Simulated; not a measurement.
# ZrC: zone-centre modes as displacements

ZrC in the hexagonal space group P6₃mc. The arrows show how the atoms move in three of the vibrations at the zone centre; half a period later all arrows turn round. Modes computed with PBEsol from force constants that density-functional perturbation theory gave on 2 × 2 × 2 wavevectors (a plane-wave cutoff of 420 eV and 12 × 12 × 8 k-points), at the computed lattice constants.

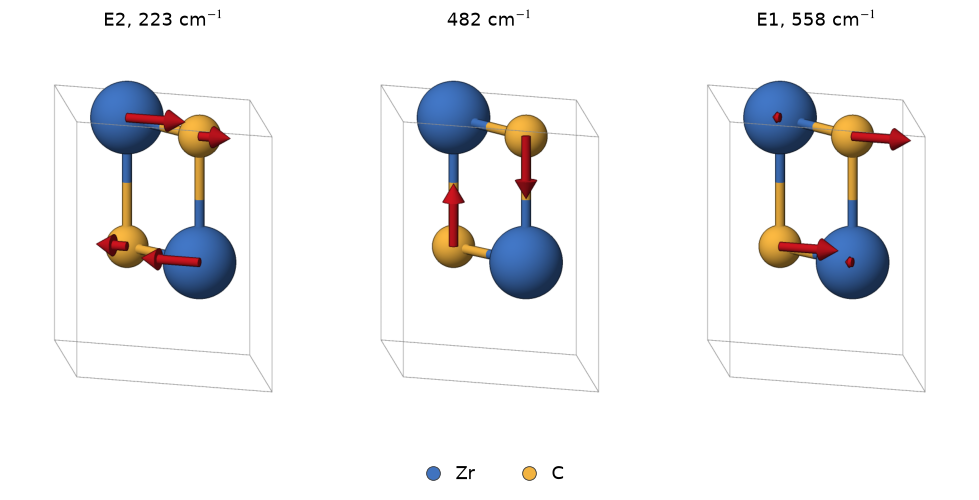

- The E2 mode at 223 cm⁻¹ is twofold, so the motion can also point elsewhere; in it Zr has 96 % of the kinetic energy.
- The mode at 482 cm⁻¹: C has 99 % of the kinetic energy.
- The E1 mode at 558 cm⁻¹ is twofold, so the motion can also point elsewhere; in it C has 88 % of the kinetic energy.

This is a hypothetical crystal: its structure was drawn up for calculations, not measured.

The run (DFPT phonons, PBEsol, ZrC, 4 atoms, k-mesh 12×12×8, cutoff 420 eV, q-mesh 2×2×2) took 6.8 min on 4 threads of Intel Xeon 6975P-C (Granite Rapids), shared host.
